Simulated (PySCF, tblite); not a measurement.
# PN: changes of charge, part 2 of 4

tblite 0.8.0 and PySCF 2.14.0. Atoms count from 0. The steps go on from the part before.

### 15 Geometry optimisation with GFN2-xTB

This step treats PN− (doublet), labelled `[N-]=[P]` (the label fixes atoms and charge, not where charge and spin sit).

Job settings and geometry (Å):

```
{"job": {"kind": "relax", "xc": "GFN2-xTB", "basis": "xTB"}, "charge": -1, "multiplicity": 2}
N      0.763500    -0.012300    -0.010600
P     -0.752500     0.017200    -0.046000
```

Output:

```text
step      E/eV     max force
  0    -151.36484    0.085
  1    -151.36485    0.075
  2    -151.36489    0.000
```

Step by step:

```csv
step,energy from step 0 (eV),largest force (eV/Å)
0,0.0000,0.0850
1,0.0000,0.0750
2,-0.0001,0.0000
```

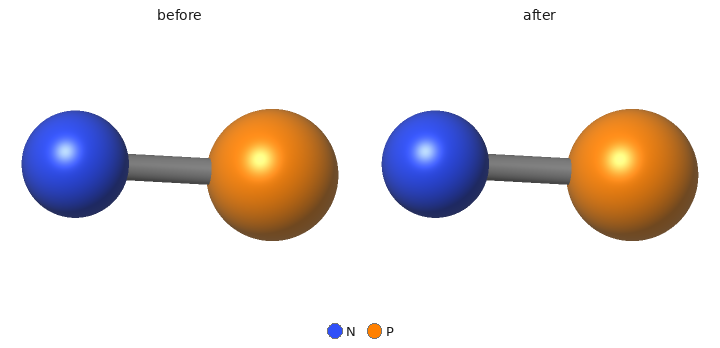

Before and after, at one scale.

The bond:

```csv
bond,before (Å),after (Å),change (Å)
N0–P1,1.517,1.515,-0.001
```

The final coordinates are the input of the step that follows.

### 16 Vibrational analysis with GFN2-xTB

Job settings and geometry (Å):

```
{"job": {"kind": "ir", "xc": "GFN2-xTB", "basis": "xTB"}, "charge": -1, "multiplicity": 2}
N      0.762854    -0.012245    -0.010629
P     -0.751835     0.017197    -0.045962
```

Output:

```text
mode    cm-1     km/mol
  1    1361.1     36.74
ZPE 8.141  H(298)-E 16.840  G(298)-E -47.890 kJ/mol  S 217.11 J/(mol K)
```

The strongest bands and the atoms that carry them (share of the mass-weighted mode):

```csv
cm⁻¹,km/mol,atoms
1361,36.7,"N0 69 %, P1 31 %"
```

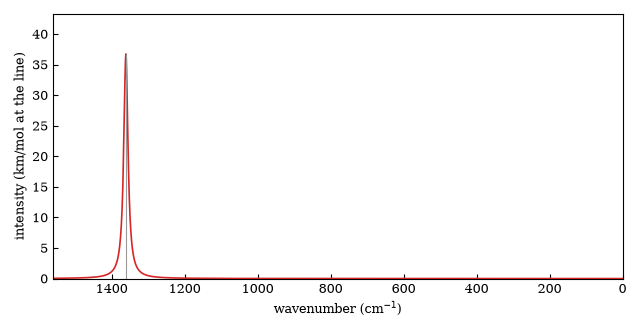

The infrared spectrum from these modes, unscaled. Lines are broadened to a width of 14 cm⁻¹ (Lorentzian).

### 17 Relaxing the molecule at PBE0-D3(BJ)/ma-def2-SVP

This step treats PN− (doublet), labelled `[N-]=[P]` (the label fixes atoms and charge, not where charge and spin sit).

Job settings and geometry (Å):

```
{"job": {"xc": "PBE0", "basis": "ma-def2-SVP", "d3": "d3bj", "grid": 1, "kind": "geom"}, "charge": -1, "multiplicity": 2}
N      0.762854    -0.012245    -0.010629
P     -0.751835     0.017197    -0.045962
```

Output:

```text
step   0  E = -395.72895511  max force = 0.039116
step   1  E = -395.73023580  max force = 0.006096
step   2  E = -395.73027134  max force = 0.000596
step   3  E = -395.73027169  max force = 0.000006
optimisation converged
```

Run time: 1.8 s. Hardware: 1 thread of Arm Neoverse V1, shared host.

The steps of the relaxation:

```csv
step,energy from step 0 (eV),largest force component (eV/Å)
0,0.0000,2.0114
1,-0.0348,0.3135
2,-0.0358,0.0306
3,-0.0358,0.0003
```

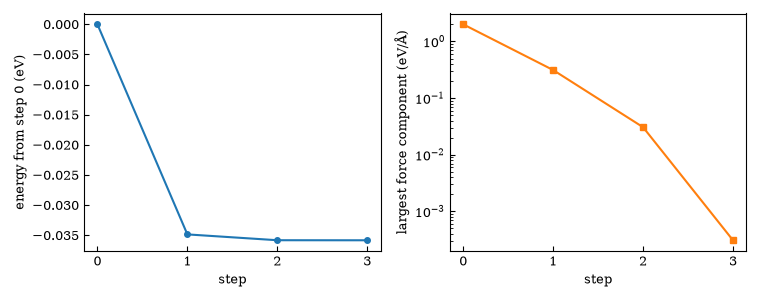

Energy and force, step by step.

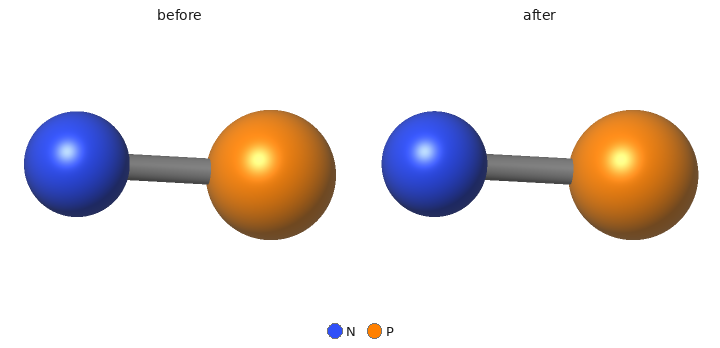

Before and after, at one scale.

The bond:

```csv
bond,before (Å),after (Å),change (Å)
N0–P1,1.515,1.552,+0.037
```

The final coordinates are the input of the step that follows.

```csv
at the end point,value
point group (found at 0.08 Å tolerance),Cinfv
"rotational constants (GHz, main isotopes)","21.749, 21.749"
⟨S²⟩,0.756
```

### 18 Harmonic vibrations (PN− (doublet), [N-]=[P]): PBE0-D3(BJ)/ma-def2-SVP

Job settings and geometry (Å):

```
{"job": {"xc": "PBE0", "basis": "ma-def2-SVP", "d3": "d3bj", "grid": 2, "kind": "hessian"}, "charge": -1, "multiplicity": 2}
N      0.780878    -0.013081    -0.009661
P     -0.770649     0.018132    -0.046952
```

Output:

```text
coarse grid: 2688 points
cycle   1  E = -395.5815557438  dE =  3.791e-02  |g| = 4.128e-01  |ddm| = 1.285e+00
cycle   2  E = -394.3536811756  dE =  1.228e+00  |g| = 1.315e+00  |ddm| = 1.033e+01
cycle   3  E = -395.6831363889  dE = -1.329e+00  |g| = 8.453e-02  |ddm| = 1.032e+01
cycle   4  E = -395.6880305188  dE = -4.894e-03  |g| = 3.575e-02  |ddm| = 1.489e-01
cycle   5  E = -395.6890019770  dE = -9.715e-04  |g| = 7.353e-03  |ddm| = 7.360e-02
cycle   6  E = -395.6891099813  dE = -1.080e-04  |g| = 3.469e-03  |ddm| = 1.980e-02
cycle   7  E = -395.6891610823  dE = -5.110e-05  |g| = 1.622e-03  |ddm| = 1.603e-02
cycle   8  E = -395.6891737849  dE = -1.270e-05  |g| = 8.633e-04  |ddm| = 6.743e-03
cycle   9  E = -395.6891813123  dE = -7.527e-06  |g| = 4.521e-04  |ddm| = 6.941e-03
final grid: 22920 points
cycle  10  E = -395.7302595008  dE =  5.512e-06  |g| = 4.838e-03  |ddm| = 1.167e-02
cycle  11  E = -395.7301654966  dE =  9.400e-05  |g| = 1.425e-02  |ddm| = 1.467e-02
cycle  12  E = -395.7302722606  dE = -1.068e-04  |g| = 4.029e-04  |ddm| = 1.133e-02
cycle  13  E = -395.7302725548  dE = -2.942e-07  |g| = 2.296e-04  |ddm| = 8.044e-04
cycle  14  E = -395.7302729941  dE = -4.393e-07  |g| = 1.423e-04  |ddm| = 1.412e-03
cycle  15  E = -395.7302731929  dE = -1.988e-07  |g| = 6.995e-05  |ddm| = 1.417e-03
cycle  16  E = -395.7302732081  dE = -1.523e-08  |g| = 1.875e-05  |ddm| = 3.665e-04
cycle  17  E = -395.7302732097  dE = -1.543e-09  |g| = 5.102e-06  |ddm| = 1.181e-04
cycle  18  E = -395.7302732098  dE = -1.111e-10  |g| = 8.704e-07  |ddm| = 3.411e-05
cycle  19  E = -395.7302732098  dE = -9.095e-13  |g| = 3.584e-07  |ddm| = 2.868e-06
converged SCF energy = -395.7302732098

mode    cm-1
  1    1175.7
ZPE 7.032  H(298)-E 15.757  G(298)-E -49.124 kJ/mol  S 217.61 J/(mol K)
```

Run time: 4.6 s. Hardware: 1 thread of Arm Neoverse V1, shared host.

Zero-point energy 7.03 kJ/mol (xTB gave 8.14).

### 19 Single point (PN): wB97X-D3(BJ)/ma-def2-TZVP

Geometry: PBE0-D3(BJ)/ma-def2-SVP, that of another charge or spin state.

Job settings and geometry (Å):

```
{"job": {"kind": "sp", "xc": "wB97X", "basis": "ma-def2-TZVP", "d3": "d3bj", "grid": 2}, "charge": 0, "multiplicity": 1}
N      0.780878    -0.013081    -0.009661
P     -0.770649     0.018132    -0.046952
```

Output:

```text
coarse grid: 2688 points
cycle   1  E = -396.0641639124  dE = -1.365e-01  |g| = 4.019e-01  |ddm| = 1.286e+00
cycle   2  E = -395.9646657486  dE =  9.950e-02  |g| = 7.766e-01  |ddm| = 7.325e-01
cycle   3  E = -396.1080169394  dE = -1.434e-01  |g| = 3.257e-02  |ddm| = 4.367e-01
cycle   4  E = -396.1082362363  dE = -2.193e-04  |g| = 1.285e-02  |ddm| = 4.291e-02
cycle   5  E = -396.1082847855  dE = -4.855e-05  |g| = 1.955e-03  |ddm| = 1.215e-02
cycle   6  E = -396.1082875679  dE = -2.782e-06  |g| = 9.208e-04  |ddm| = 3.767e-03
final grid: 22920 points
cycle   7  E = -396.1067191107  dE = -7.078e-06  |g| = 1.015e-03  |ddm| = 1.038e-02
cycle   8  E = -396.1067189225  dE =  1.882e-07  |g| = 1.520e-03  |ddm| = 1.478e-03
cycle   9  E = -396.1067194429  dE = -5.205e-07  |g| = 2.217e-04  |ddm| = 8.756e-04
cycle  10  E = -396.1067194638  dE = -2.086e-08  |g| = 4.983e-05  |ddm| = 2.754e-04
cycle  11  E = -396.1067194655  dE = -1.698e-09  |g| = 1.783e-05  |ddm| = 9.218e-05
converged SCF energy = -396.1067194655
```

Run time: 0.56 s. Hardware: 1 thread of Arm Neoverse V1, shared host.

### 20 Single point (PN− (doublet), [N-]=[P]): wB97X-D3(BJ)/ma-def2-TZVP

Geometry: PBE0-D3(BJ)/ma-def2-SVP.

Job settings and geometry (Å):

```
{"job": {"kind": "sp", "xc": "wB97X", "basis": "ma-def2-TZVP", "d3": "d3bj", "grid": 2}, "charge": -1, "multiplicity": 2}
N      0.780878    -0.013081    -0.009661
P     -0.770649     0.018132    -0.046952
```

Output:

```text
final grid: 22920 points
cycle   1  E = -396.1076916497  dE = -1.233e-02  |g| = 1.909e-01  |ddm| = 4.550e-01
cycle   2  E = -396.0872169942  dE =  2.047e-02  |g| = 2.919e-01  |ddm| = 3.279e-01
cycle   3  E = -396.1238911577  dE = -3.667e-02  |g| = 2.839e-02  |ddm| = 1.608e-01
cycle   4  E = -396.1242555067  dE = -3.643e-04  |g| = 5.492e-03  |ddm| = 2.891e-02
cycle   5  E = -396.1243522198  dE = -9.671e-05  |g| = 2.864e-03  |ddm| = 3.234e-02
cycle   6  E = -396.1243904090  dE = -3.819e-05  |g| = 1.493e-03  |ddm| = 2.387e-02
cycle   7  E = -396.1244046632  dE = -1.425e-05  |g| = 9.332e-04  |ddm| = 1.065e-02
cycle   8  E = -396.1244123529  dE = -7.690e-06  |g| = 5.907e-04  |ddm| = 5.155e-03
cycle   9  E = -396.1244164250  dE = -4.072e-06  |g| = 2.816e-04  |ddm| = 4.545e-03
cycle  10  E = -396.1244172027  dE = -7.776e-07  |g| = 1.366e-04  |ddm| = 2.306e-03
cycle  11  E = -396.1244173607  dE = -1.580e-07  |g| = 5.549e-05  |ddm| = 9.816e-04
cycle  12  E = -396.1244173762  dE = -1.544e-08  |g| = 2.596e-05  |ddm| = 2.958e-04
cycle  13  E = -396.1244173792  dE = -2.994e-09  |g| = 1.230e-05  |ddm| = 1.073e-04
converged SCF energy = -396.1244173792
```

It took 1.4 s on 1 thread of Arm Neoverse V1, shared host.

### 21 Changes of charge: wB97X-D3(BJ)/ma-def2-TZVP

This step combines the energies above: geometries from PBE0-D3(BJ)/ma-def2-SVP, zero-point and thermal terms from PBE0-D3(BJ)/ma-def2-SVP.

Job settings and geometry (Å):

```
{"job": {"kind": "rx", "dirs": [1, -1], "geom": {"xc": "PBE0", "basis": "ma-def2-SVP", "d3": "d3bj", "grid": 1}, "hess": 1, "level": {"xc": "wB97X", "basis": "ma-def2-TZVP", "d3": "d3bj"}}, "charge": 0, "multiplicity": 1}
N      0.747260    -0.006140    -0.005332
P     -0.741755     0.008556    -0.022962
```

Output (the driver's rows laid out field by field):

```text
ionisation and electron attachment, wB97X-D3(BJ)/ma-def2-TZVP // PBE0-D3(BJ)/ma-def2-SVP

row 1
  change                  oxidation
  charge                  1
  multiplicity            2
  vertical_ev             11.9681
  vertical_s2             0.791
  formula                 NP
  smiles                  N#[P+]
  kept                    yes
  pieces                  1
  point_group             Cinfv
  adiabatic_electronic_ev 11.9601
  adiabatic_ev            11.9577
  free_energy_ev          11.9402
  s2                      0.788
  bonds_moved             0 1 1.489 1.483
  spin_on                 0 N 1.072
  charge_moved            1 P 0.63; 0 N 0.37
  vertical_back_ev        11.9662
  relaxation_parent_ev    -0.0062
  relaxation_ion_ev       0.008
  reorganisation_ev       0.0018

row 2
  change                  reduction
  charge                  -1
  multiplicity            2
  vertical_ev             0.2467
  vertical_s2             0.758
  formula                 NP
  smiles                  [N-]=[P]
  kept                    yes
  pieces                  1
  point_group             Cinfv
  adiabatic_electronic_ev 0.2829
  adiabatic_ev            0.2982
  free_energy_ev          0.3182
  s2                      0.76
  bonds_moved             0 1 1.489 1.552
  spin_on                 0 N 0.563; 1 P 0.437
  charge_moved            1 P -0.68; 0 N -0.32
  vertical_back_ev        0.4816
  relaxation_parent_ev    0.1987
  relaxation_ion_ev       0.0362
  reorganisation_ev       0.2349
```

Run time: 26 s. Hardware: 1 thread of Arm Neoverse V1, shared host.

Energy taken up on oxidation, or given off on reduction (eV; adiabatic with zero-point energy):

```csv
change,product,vertical,adiabatic,free energy,reorganisation,⟨S²⟩
oxidation (multiplicity 2),N#[P+],11.97,11.96,11.94,0.00,0.79
reduction (multiplicity 2),[N-]=[P],0.25,0.30,0.32,0.23,0.76
```

On oxidation to multiplicity 2 charge changes most on P1 (+0.63 e), N0 (+0.37 e); the spin sits on N0 (1.07); the bond N0–P1 goes from 1.489 to 1.483 Å.

On reduction to multiplicity 2 charge changes most on P1 (-0.68 e), N0 (-0.32 e); the spin sits on N0 (0.56), P1 (0.44); the bond N0–P1 goes from 1.489 to 1.552 Å.

### 22 Single point (PN): wavefunction

Geometry: PBE0-D3(BJ)/ma-def2-SVP.

Job settings and geometry (Å):

```
{"job": {"kind": "sp", "xc": "CCSD(T)", "basis": "aug-cc-pVTZ", "grid": 2}, "charge": 0, "multiplicity": 1}
N      0.747260    -0.006140    -0.005332
P     -0.741755     0.008556    -0.022962
```

Method: wavefunction single point, frozen core, gas phase.

Output:

```text
final grid: 22920 points
cycle   1  E = -395.1401564083  dE = -6.250e-02  |g| = 3.310e-01  |ddm| = 2.356e+00
cycle   2  E = -395.1454332494  dE = -5.277e-03  |g| = 3.604e-01  |ddm| = 7.864e-01
cycle   3  E = -395.1761221568  dE = -3.069e-02  |g| = 4.119e-02  |ddm| = 3.995e-01
cycle   4  E = -395.1768685072  dE = -7.464e-04  |g| = 1.478e-02  |ddm| = 8.063e-02
cycle   5  E = -395.1769949945  dE = -1.265e-04  |g| = 4.107e-03  |ddm| = 3.777e-02
cycle   6  E = -395.1770087315  dE = -1.374e-05  |g| = 1.809e-03  |ddm| = 1.321e-02
cycle   7  E = -395.1770106242  dE = -1.893e-06  |g| = 3.005e-04  |ddm| = 5.101e-03
cycle   8  E = -395.1770106972  dE = -7.303e-08  |g| = 4.162e-05  |ddm| = 9.291e-04
cycle   9  E = -395.1770106984  dE = -1.172e-09  |g| = 6.199e-06  |ddm| = 1.135e-04
converged SCF energy = -395.1770106984
E(HF, exact integrals) = -395.1770695780
E(MP2) = -395.5321263114
E(CCSD) = -395.5293611161
E(CCSD(T)) = -395.5533235390
T1 diagnostic = 0.0196
```

Wall time 12 s (1 thread of Arm Neoverse V1, shared host); peak memory 0.58 GiB.

### 23 Single point (PN+ (doublet)): CCSD(T)/aug-cc-pVTZ

Geometry: PBE0-D3(BJ)/ma-def2-SVP, that of another charge or spin state.

Job settings and geometry (Å):

```
{"job": {"kind": "sp", "xc": "CCSD(T)", "basis": "aug-cc-pVTZ", "grid": 2}, "charge": 1, "multiplicity": 2}
N      0.747260    -0.006140    -0.005332
P     -0.741755     0.008556    -0.022962
```

Output:

```text
final grid: 22920 points
cycle   1  E = -394.7727624296  dE = -3.988e-02  |g| = 1.915e-01  |ddm| = 6.046e-01
cycle   2  E = -394.7797101683  dE = -6.948e-03  |g| = 1.327e-01  |ddm| = 4.776e-01
cycle   3  E = -394.7882470526  dE = -8.537e-03  |g| = 1.590e-02  |ddm| = 1.873e-01
cycle   4  E = -394.7885930763  dE = -3.460e-04  |g| = 8.867e-03  |ddm| = 3.464e-02
cycle   5  E = -394.7888892781  dE = -2.962e-04  |g| = 6.966e-03  |ddm| = 3.657e-02
cycle   6  E = -394.7892119106  dE = -3.226e-04  |g| = 6.278e-03  |ddm| = 4.631e-02
cycle   7  E = -394.7894130472  dE = -2.011e-04  |g| = 6.335e-03  |ddm| = 2.913e-02
cycle   8  E = -394.7892026113  dE =  2.104e-04  |g| = 6.091e-03  |ddm| = 3.045e-02
cycle   9  E = -394.7881434656  dE =  1.059e-03  |g| = 5.175e-03  |ddm| = 1.978e-01
cycle  10  E = -394.7879373978  dE =  2.061e-04  |g| = 4.092e-03  |ddm| = 6.133e-02
cycle  11  E = -394.7868844016  dE =  1.053e-03  |g| = 8.982e-03  |ddm| = 2.843e-01
...
cycle 153  E = -394.7879767269  dE = -4.317e-05  |g| = 3.987e-03  |ddm| = 1.278e-02
cycle 154  E = -394.7878529384  dE =  1.238e-04  |g| = 4.269e-03  |ddm| = 3.989e-02
cycle 155  E = -394.7876577482  dE =  1.952e-04  |g| = 5.014e-03  |ddm| = 6.304e-02
cycle 156  E = -394.7863495961  dE =  1.308e-03  |g| = 1.684e-02  |ddm| = 2.728e-01
cycle 157  E = -394.7872310180  dE = -8.814e-04  |g| = 6.186e-03  |ddm| = 1.570e-01
cycle 158  E = -394.7878526991  dE = -6.217e-04  |g| = 9.886e-03  |ddm| = 2.116e-01
cycle 159  E = -394.7878574577  dE = -4.759e-06  |g| = 3.820e-03  |ddm| = 3.096e-02
cycle 160  E = -394.7878617335  dE = -4.276e-06  |g| = 3.683e-03  |ddm| = 1.518e-03
not converged; second-order solver
second-order solver failed: KeyError
SCF not converged, last energy = -394.7878617335
```

It took 4.1 s on 1 thread of Arm Neoverse V1, shared host.

Diagnosis: After 160 cycles the gradient is still 3.7e-03. The remedy is to try a level shift, damping or smearing: with standard settings such a stall mostly means levels near the gap that swap their filling. Numbers printed on the way are no properties of the molecule.

### 24 Single point (PN): wavefunction

Geometry: PBE0-D3(BJ)/ma-def2-SVP, that of another charge or spin state.

Job settings and geometry (Å):

```
{"job": {"kind": "sp", "xc": "CCSD(T)", "basis": "aug-cc-pVTZ", "grid": 2}, "charge": 0, "multiplicity": 1}
N      0.746460    -0.012154    -0.010905
P     -0.735574     0.017087    -0.045911
```

With the program's defaults for keys left out, this is: wavefunction single point, frozen core, gas phase.

Output:

```text
final grid: 22920 points
cycle   1  E = -395.1405352473  dE = -4.965e-02  |g| = 3.331e-01  |ddm| = 2.362e+00
cycle   2  E = -395.1461070444  dE = -5.572e-03  |g| = 3.607e-01  |ddm| = 7.894e-01
cycle   3  E = -395.1767703155  dE = -3.066e-02  |g| = 4.084e-02  |ddm| = 4.000e-01
cycle   4  E = -395.1775051357  dE = -7.348e-04  |g| = 1.458e-02  |ddm| = 8.036e-02
cycle   5  E = -395.1776274875  dE = -1.224e-04  |g| = 4.043e-03  |ddm| = 3.716e-02
cycle   6  E = -395.1776406880  dE = -1.320e-05  |g| = 1.763e-03  |ddm| = 1.296e-02
cycle   7  E = -395.1776424744  dE = -1.786e-06  |g| = 2.952e-04  |ddm| = 4.940e-03
cycle   8  E = -395.1776425446  dE = -7.021e-08  |g| = 4.098e-05  |ddm| = 9.071e-04
cycle   9  E = -395.1776425457  dE = -1.133e-09  |g| = 6.127e-06  |ddm| = 1.115e-04
converged SCF energy = -395.1776425457
E(HF, exact integrals) = -395.1777014982
E(MP2) = -395.5315384750
E(CCSD) = -395.5292223560
E(CCSD(T)) = -395.5529819402
T1 diagnostic = 0.0195
```

Run time: 11 s. Hardware: 1 thread of Arm Neoverse V1, shared host; peak memory 0.81 GiB.

### 25 Single point (PN+ (doublet), N#[P+]): CCSD(T)/aug-cc-pVTZ

Geometry: PBE0-D3(BJ)/ma-def2-SVP.

Job settings and geometry (Å):

```
{"job": {"kind": "sp", "xc": "CCSD(T)", "basis": "aug-cc-pVTZ", "grid": 2}, "charge": 1, "multiplicity": 2}
N      0.746460    -0.012154    -0.010905
P     -0.735574     0.017087    -0.045911
```

Output:

```text
final grid: 22920 points
cycle   1  E = -394.7724472602  dE = -4.026e-02  |g| = 1.907e-01  |ddm| = 6.054e-01
cycle   2  E = -394.7794879639  dE = -7.041e-03  |g| = 1.307e-01  |ddm| = 4.750e-01
cycle   3  E = -394.7877444331  dE = -8.256e-03  |g| = 1.573e-02  |ddm| = 1.849e-01
cycle   4  E = -394.7880805709  dE = -3.361e-04  |g| = 8.708e-03  |ddm| = 3.426e-02
cycle   5  E = -394.7883632913  dE = -2.827e-04  |g| = 6.772e-03  |ddm| = 3.581e-02
cycle   6  E = -394.7886688865  dE = -3.056e-04  |g| = 6.014e-03  |ddm| = 4.566e-02
cycle   7  E = -394.7888721351  dE = -2.032e-04  |g| = 6.028e-03  |ddm| = 3.102e-02
cycle   8  E = -394.7887486443  dE =  1.235e-04  |g| = 5.911e-03  |ddm| = 1.856e-02
cycle   9  E = -394.7876903803  dE =  1.058e-03  |g| = 5.210e-03  |ddm| = 1.922e-01
cycle  10  E = -394.7874244949  dE =  2.659e-04  |g| = 4.397e-03  |ddm| = 6.797e-02
cycle  11  E = -394.7855459083  dE =  1.879e-03  |g| = 1.356e-02  |ddm| = 3.663e-01
...
cycle 153  E = -394.7874432606  dE = -6.994e-04  |g| = 9.992e-03  |ddm| = 2.057e-01
cycle 154  E = -394.7876113427  dE = -1.681e-04  |g| = 6.554e-03  |ddm| = 2.906e-02
cycle 155  E = -394.7875849038  dE =  2.644e-05  |g| = 5.790e-03  |ddm| = 1.302e-02
cycle 156  E = -394.7875500554  dE =  3.485e-05  |g| = 5.353e-03  |ddm| = 9.880e-03
cycle 157  E = -394.7891560878  dE = -1.606e-03  |g| = 1.877e-02  |ddm| = 3.462e-01
cycle 158  E = -394.7883323736  dE =  8.237e-04  |g| = 1.118e-02  |ddm| = 1.799e-01
cycle 159  E = -394.7869311775  dE =  1.401e-03  |g| = 1.560e-02  |ddm| = 3.091e-01
cycle 160  E = -394.7868745162  dE =  5.666e-05  |g| = 8.105e-03  |ddm| = 4.137e-02
not converged; second-order solver
second-order solver failed: KeyError
SCF not converged, last energy = -394.7868745162
```

Run time: 5 s. Hardware: 1 thread of Arm Neoverse V1, shared host.

Why it failed: After 160 cycles the gradient is still 8.1e-03. Cure: try a level shift, damping or smearing: with standard settings such a stall mostly means levels near the gap that swap their filling. Numbers printed on the way are no properties of the molecule.

### 26 Single point (PN− (doublet)): wavefunction

Geometry: PBE0-D3(BJ)/ma-def2-SVP, that of another charge or spin state.

Job settings and geometry (Å):

```
{"job": {"kind": "sp", "xc": "CCSD(T)", "basis": "aug-cc-pVTZ", "grid": 2}, "charge": -1, "multiplicity": 2}
N      0.747260    -0.006140    -0.005332
P     -0.741755     0.008556    -0.022962
```

With the program's defaults for keys left out, this is: wavefunction single point, frozen core, gas phase.

Output:

```text
final grid: 22920 points
cycle   1  E = -395.1629493676  dE = -1.416e-02  |g| = 6.338e-02  |ddm| = 3.205e-01
cycle   2  E = -395.1670325550  dE = -4.083e-03  |g| = 5.280e-02  |ddm| = 3.198e-01
cycle   3  E = -395.1692088600  dE = -2.176e-03  |g| = 2.599e-02  |ddm| = 1.068e-01
cycle   4  E = -395.1712051719  dE = -1.996e-03  |g| = 1.653e-02  |ddm| = 1.958e-01
cycle   5  E = -395.1727543842  dE = -1.549e-03  |g| = 8.097e-03  |ddm| = 2.784e-01
cycle   6  E = -395.1729402508  dE = -1.859e-04  |g| = 6.730e-03  |ddm| = 2.986e-02
cycle   7  E = -395.1731214223  dE = -1.812e-04  |g| = 5.634e-03  |ddm| = 4.123e-02
cycle   8  E = -395.1731793458  dE = -5.792e-05  |g| = 5.724e-03  |ddm| = 6.840e-03
cycle   9  E = -395.1726946904  dE =  4.847e-04  |g| = 4.543e-03  |ddm| = 6.374e-02
cycle  10  E = -395.1722002198  dE =  4.945e-04  |g| = 2.838e-03  |ddm| = 1.103e-01
cycle  11  E = -395.1721232386  dE =  7.698e-05  |g| = 1.688e-03  |ddm| = 4.596e-02
cycle  12  E = -395.1721034999  dE =  1.974e-05  |g| = 1.205e-03  |ddm| = 2.839e-02
cycle  13  E = -395.1721014003  dE =  2.100e-06  |g| = 6.651e-04  |ddm| = 2.363e-02
cycle  14  E = -395.1721027836  dE = -1.383e-06  |g| = 2.471e-04  |ddm| = 1.356e-02
cycle  15  E = -395.1721030118  dE = -2.282e-07  |g| = 6.453e-05  |ddm| = 5.202e-03
cycle  16  E = -395.1721030039  dE =  7.820e-09  |g| = 2.394e-05  |ddm| = 1.107e-03
converged SCF energy = -395.1721030039
E(HF, exact integrals) = -395.1721659169
E(MP2) = -395.5164251561
E(CCSD) = -395.5284014212
E(CCSD(T)) = -395.5510024914
T1 diagnostic = 0.0577
```

Wall time 75 s (1 thread of Arm Neoverse V1, shared host); peak memory 3.2 GiB.

(Continued in part 3 of 4.)
